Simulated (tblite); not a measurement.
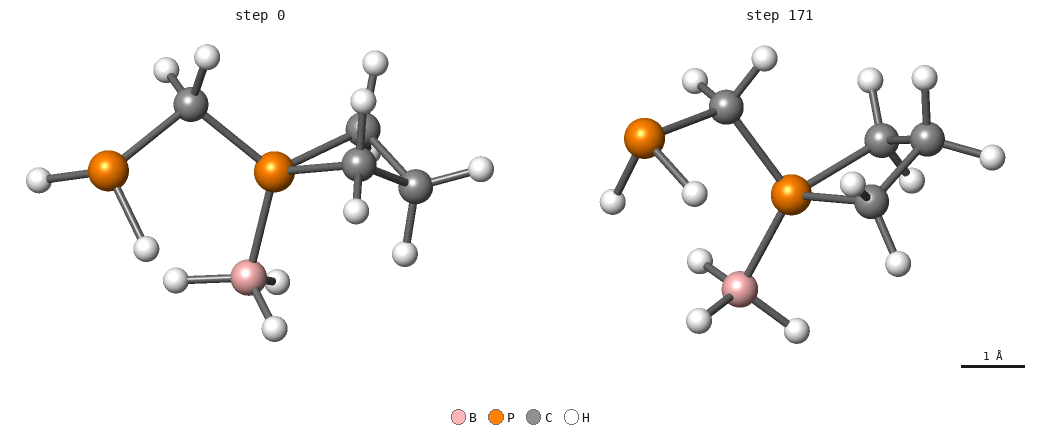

The structure of C4H13BP2 before (left) and after (right) a relaxation, at one scale.

A ball-and-stick model, seen at a tilt.

Level of theory: tblite, GFN2-xTB geometry optimisation, gas phase. 

Q: Summarise the run.

A: The largest move after the best rigid fit is that of an H atom, 2.05 Å. Largest moves by element: H 2.05 Å, C 0.86 Å, P 0.71 Å, B 0.63 Å. Near-neighbour distances that change, for instance: C–P 1.783 → 1.861 Å, B–P 1.865 → 1.918 Å, C–P 1.810 → 1.860 Å, H–P 1.443 → 1.399 Å. Bond angles that change, for instance: H–P–H 112.7° → 91.7°, C–P–H 112.3° → 95.0°, C–P–C 119.1° → 102.1°. Among other motions, torsion angles change about C–C by about 60°, C–C by about 60°, C–P by about 60°. Over 171 geometry steps the energy falls by 1.918 eV. Cost: 1.4 s on 1 thread of Arm Neoverse V1, with other jobs on the host.
